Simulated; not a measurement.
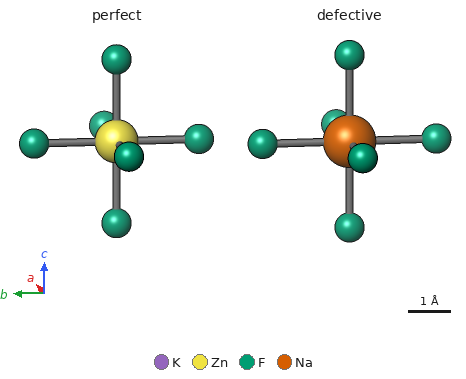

Left: perfect KZnF3. Right: the same region with one point defect, after relaxing the atoms in a supercell of 40 sites. The picture is a ball-and-stick view of the atoms within 3.3 Å of one point, seen from a free direction.

Theory: DFT, HSE06, PAW, plane waves. Set-up: plane-wave cutoff 420 eV; k-point mesh 1 × 1 × 1; mesh shifted by (0.25, 0.25, 0.25); no spin polarisation. Fermi-Dirac smearing of 0.01 eV. A uniform background neutralises the charged cell. The axes drawn are those of the host's conventional cell.

### Which defect is it?

A zinc atom is replaced by sodium.

The charge state of the cell is −1.

### How does the lattice respond?

In the host the Zn atom has 6 F at 2.03 Å; the Na atom ends with 6 F at 2.14 Å. Of the host's atoms, a fluorine atom moves furthest from its site, by 0.11 Å.

Limits of the set-up: the periodic images lie only 8.1 Å apart, so the values are limited by the cell's size; the cell is charged, on a uniform background, and energies carry no finite-size correction.

The HSE06 relaxation behind this (40 atoms in its input) took 9.4 s on one NVIDIA GB200 GPU, with 8 threads of Arm Neoverse V2. Command: `dft run in.yaml --threads 8 --pin off --max-ram 118750MiB --runs-dir r --events-out ev --progress --plain --backend cuda --devices 0, --max-vram 170GiB`. The machine was shared, and the program was a development build.
